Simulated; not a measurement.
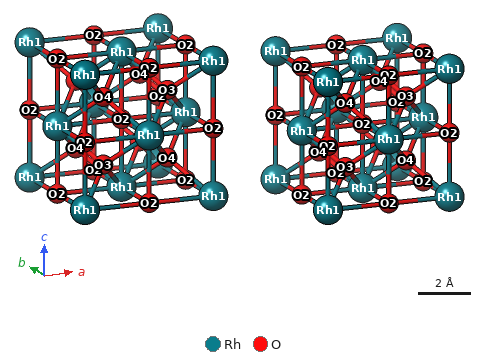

Two geometries of solid RhO3 (built on the BiF3 (D0_3)_225 type) (coarse preliminary run), drawn at one scale. One is the start of a relaxation, the other its converged end. A ball-and-stick model of the conventional cell (4 times the calculation's cell), seen slightly off an axis. Lengths and directions refer to the drawn axes.

Theory: DFT PBE, scalar-relativistic, plane waves, PAW. (plane-wave cutoff 420 eV; k-point mesh 6 × 6 × 6; occupations gaussian; smearing width 0.1 eV; no spin polarisation; cell and atoms relaxed; force threshold 0.04 eV/Å; at most 70 steps)

**Which one is relaxed?**

The right one is the relaxed one. Case: BiF3 (D0_3) type (Fm-3m, No. 225). No atom moves by more than 0.005 Å relative to the cell. Cell: a = b = c 5.452 → 5.162 Å (−5.3 %). Volume −15.1 %. Near-neighbour distances that change, for instance: Rh1–O2 2.726 → 2.581 Å, Rh1–O3 2.361 → 2.235 Å. The space group stays Fm-3m (No. 225). The energy falls by 141 meV per atom in 4 accepted moves (6 points after the start). All forces vanish by symmetry, so only the cell relaxes. Pressure: −25.07 GPa at the start and −0.01 GPa at the end. The SCF was repeated twice at an unchanged geometry on a basis and grid sized afresh for the cell, which shifted the energy by 4.1 meV per atom at most.

Limits of the set-up: an odd number of electrons was run without spin polarisation, which fails if the electron would localise.

Timing: the PBE cell relaxation behind this (4 atoms in its input) took 5.4 s on one thread of Arm Neoverse V2, with a peak memory of 0.29 GiB. The command was `dft run input.yaml --threads 1 --pin off --max-ram 2560MiB --backend cpu --events-out ev --progress --plain --runs-dir out`. The host was shared, so the time is rough. The program was a development build.
